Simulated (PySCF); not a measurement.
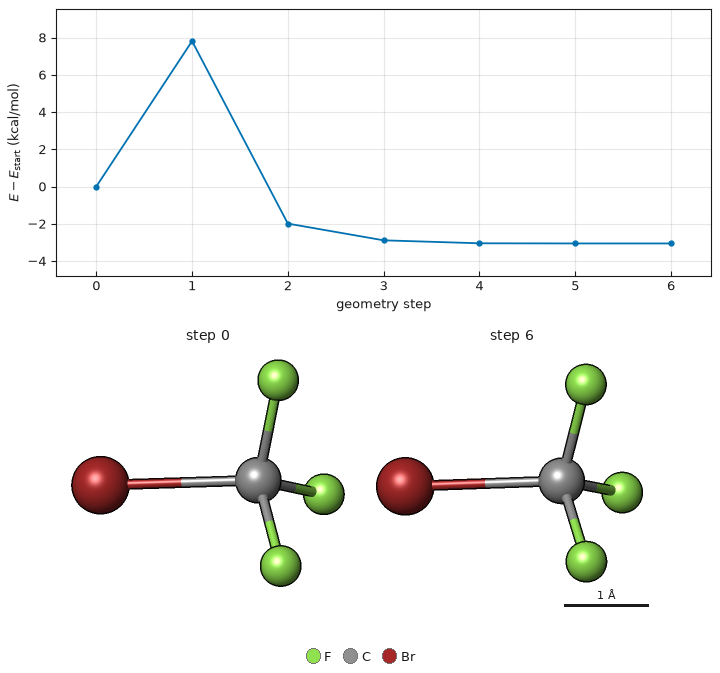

First and last geometry of a relaxation of CBrF$_{3}$, with the history of the run. Style: ball-and-stick. Shown face on.

The start comes from MMFF94s. Its atoms were then displaced at random by about 0.03 Å.

Theory: PBE0-D3(BJ)/def2-SVP geometry optimisation, gas phase in PySCF. 

### Read the history and describe the run.

It converged. The largest moves after the best rigid fit, 0.072 Å, are those of F atoms. By element the largest moves are F 0.072 Å, Br 0.055 Å, C 0.011 Å. Some distances before and after: C–F 1.352 → 1.318 Å. Bond angles that change, for instance: F–C–F 113.9° → 108.9°, F–C–Br 113.9° → 110.0°, F–C–Br 106.5° → 110.1°. The energy falls by 3.06 kcal/mol in 6 geometry steps. The run took 18 s on 1 thread of Arm Neoverse V1 (shared host).

```csv
step,"E − E(0), kcal/mol"
0,0.00
1,7.81
2,-1.99
3,-2.89
4,-3.05
5,-3.05
6,-3.06
```
